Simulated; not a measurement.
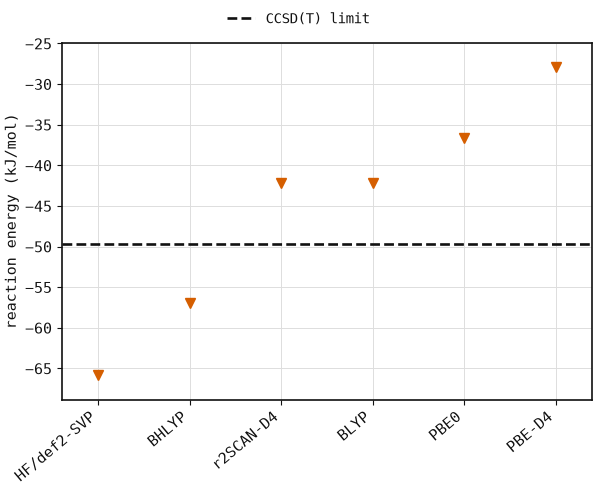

Electronic reaction energy of CH₈OSi₃ ([SiH3][SiH]1OC[SiH2]1) + AlNH₄ ([NH2][AlH2]) → AlSiNH₆ ([AlH2][NH][SiH3]) + CH₆OSi₂ (C1O[SiH2][SiH2]1) (SMILES in brackets) at several levels (functionals in def2-TZVPP unless a basis is named), isolated molecules at PBE0-D4 triple-zeta geometries, minima by their frequencies, no zero-point or thermal terms. The line is frozen-core CCSD(T) at the basis limit (MP2 extrapolated from triple and quadruple zeta, plus CCSD(T) less MP2 in a smaller set). No dispersion term is added to BHLYP, BLYP and PBE0. The distance of HF/def2-SVP to the limit includes basis error.

> What do zero-point energy and temperature add?

Zero-point change −2.6 kJ/mol; at 298.15 K and 1 bar the CCSD(T) limit plus thermal terms gives an enthalpy of reaction of −54.5 and a free energy of −53.9 kJ/mol (harmonic PBE0-D4 modes, ideal gas).

> Give the values.

| level | kJ/mol | less CCSD(T) limit |
| --- | --- | --- |
| HF/def2-SVP | −65.8 | −16.1 |
| BHLYP | −57.0 | −7.3 |
| r2SCAN-D4 | −42.2 | 7.5 |
| BLYP | −42.1 | 7.6 |
| PBE0 | −36.7 | 13.0 |
| PBE-D4 | −28.0 | 21.7 |
| CCSD(T) limit | −49.7 | 0.0 |
